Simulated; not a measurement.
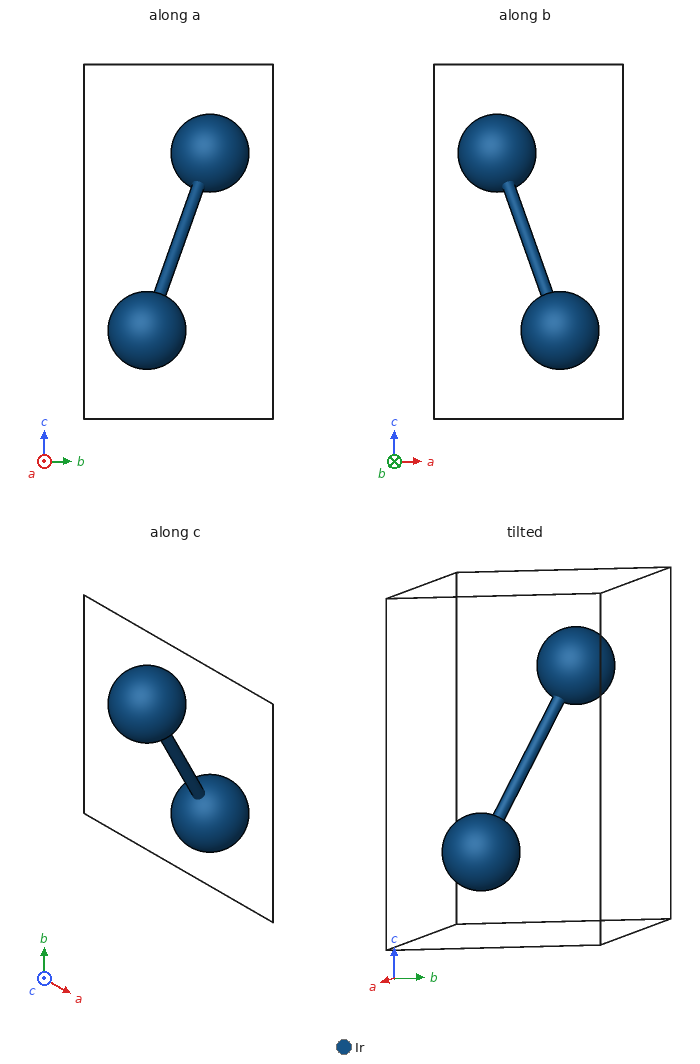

A ball-and-stick rendering, viewed along the a axis, along the b axis, along the c axis and slightly off an axis. Thin lines show the conventional unit cell, with boundary atoms drawn in all their periodic places.

Lattice parameters: a = 2.7473 Å, b = 2.7473 Å, c = 4.4612 Å, α = 90.000°, β = 90.000°, γ = 120.000°.

**From the views, write a CIF in P1 with every atom of the cell.**

```cif
data_structure
_symmetry_space_group_name_H-M 'P 1'
_symmetry_Int_Tables_number 1
_cell_length_a 2.7473
_cell_length_b 2.7473
_cell_length_c 4.4612
_cell_angle_alpha 90.000
_cell_angle_beta 90.000
_cell_angle_gamma 120.000
_cell_volume 29.16
loop_
_atom_site_label
_atom_site_type_symbol
_atom_site_fract_x
_atom_site_fract_y
_atom_site_fract_z
_atom_site_occupancy
Ir1 Ir 0.3333 0.6667 0.7500 1
Ir2 Ir 0.6667 0.3333 0.2500 1
```

The model was built from a structure type filled with this element by a generator (whether the element takes this form wasn't checked). It was relaxed at fixed volume with DFT PBE, spin-orbit coupling, plane waves, PAW.

Time and hardware: the PBE fixed-volume relaxation with spin-orbit coupling behind this (2 atoms in its input) took 47 s of wall time on 4 threads (processor not recorded). The program was a development build.
